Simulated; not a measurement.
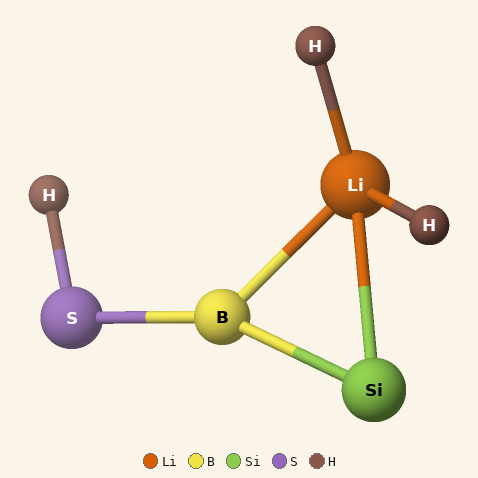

The structure as it stands in the input.

Input file:

```yaml
crystal:
  periodic: [false, false, false]
  atoms:
    - {symbol: Li, position_ang: [0.754887, -0.384221, 0.787576]}
    - {symbol: B, position_ang: [-0.776199, -0.192332, -0.420247]}
    - {symbol: Si, position_ang: [-1.541445, -0.463717, 1.509339]}
    - {symbol: S, position_ang: [-0.819603, 0.009394, -2.191145]}
    - {symbol: H, position_ang: [1.869269, 0.749504, 0.757268]}
    - {symbol: H, position_ang: [0.099163, 0.031367, 2.151073]}
    - {symbol: H, position_ang: [0.460000, 0.296876, -2.595117]}
basis:
  gaussian: {orbitals: def2-SVPD}
total_charge: -1
hamiltonian: {xc: pbe, dispersion: d4}
relax: {f_tol: 0.03, max_steps: 250}
```

Command:

```sh
dft run in.yaml --threads 2 --pin off --events-out ev --progress --plain --max-ram 4352MiB
```

Result (its end):

```
mean field -19626.80275588 eV, -721.2716977539 hartree, gradient 1.6e-5 eV, S^2 0.000000; 1 other end points of the search recorded, 0 dependent functions left out
the calculation of the forces begins
reference -19626.80280980 eV, -721.2716997356 hartree; 21, 21 occupied and 86, 86 virtual orbitals, 998 factors
Total energy: -19626.97837225 eV, -721.2781515363 hartree
Atom 0 at     0.756041    -0.070580     0.112250 Å, force    -0.002624    -0.001701     0.003755 eV/Å
Atom 1 at    -1.315542    -0.409215    -0.219636 Å, force     0.003037    -0.004633     0.001027 eV/Å
Atom 2 at    -1.289952    -0.948586     1.610103 Å, force     0.001781     0.003866    -0.009212 eV/Å
Atom 3 at    -0.670120    -0.094383    -1.808242 Å, force    -0.002979     0.000487    -0.000410 eV/Å
Atom 4 at     2.440963     0.600160    -0.634395 Å, force     0.005062     0.001883     0.001225 eV/Å
Atom 5 at    -1.762490     0.431073     2.138811 Å, force    -0.000945     0.001618     0.004768 eV/Å
Atom 6 at     1.887172     0.538402    -1.200143 Å, force    -0.003331    -0.001520    -0.001153 eV/Å
Dipole moment:     0.722384     0.323513    -0.666440 e Å
```

Run time: the calculation behind this (7 atoms in its input) needed 83 s of wall time on 2 threads of Arm Neoverse V2. The host was shared, and the program was a development build.
